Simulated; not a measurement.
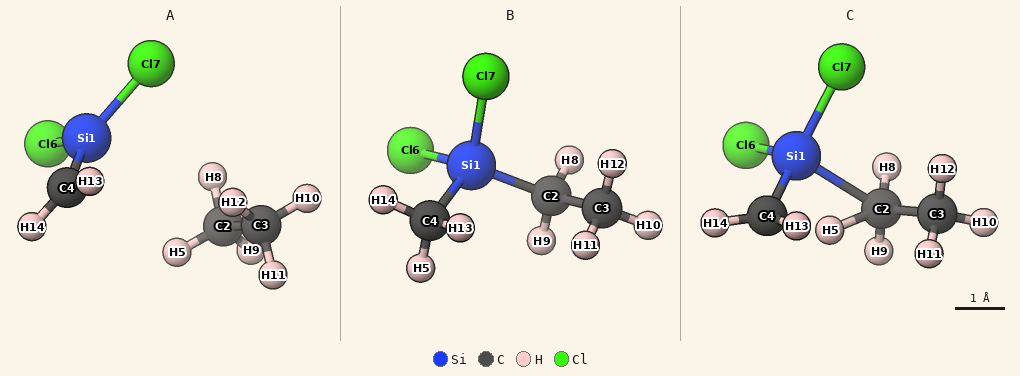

Three geometries of C₃H₈Cl₂Si: a saddle point and the two relaxed ends that it joins, in shuffled order. Style: ball-and-stick. Shown from a free direction. Sticks join atoms that are closer than about 1.2 times the sum of their covalent radii (a little more with hydrogen).

Stationary points at PBE0-D4/def2-TZVP, single-point energies with wB97X-V (def2-TZVPP where no basis is named). The energies are electronic, without zero-point or thermal terms, and both ends are the relaxed geometries reached downhill from the saddle, with any fragments still in contact.

Question: Identify the saddle point and describe the reaction.

Answer: Frame C is the saddle point. Counted by bonded pieces, B holds C₃H₈Cl₂Si and A holds CH₂Cl₂Si + C₂H₆. From B over the saddle to A, a bond forms: C2–H5 (3.35 → 1.28 → 1.09 Å). Bonds break: Si1–C2 (1.86 → 2.16 → 3.61 Å), C4–H5 (1.09 → 1.77 → 3.67 Å). The saddle has one imaginary mode, 961i cm⁻¹. With wB97X-V the barrier is 98.8 kcal/mol from B and 35.0 kcal/mol from A, and A lies 63.8 kcal/mol above B.

Wall times with 14 atoms in the input: wB97X-V/def2-TZVPP (3 runs), 15 to 19 s each; PBE0-D4/def2-TZVP vibrational analysis (2 runs), 2.1 to 3.1 min each. They ran on one NVIDIA H100 GPU, with 2 threads (processor not recorded). The times give a sense of scale, and aren't a controlled comparison. Some GPUs were shared with other jobs. The program was a development build.
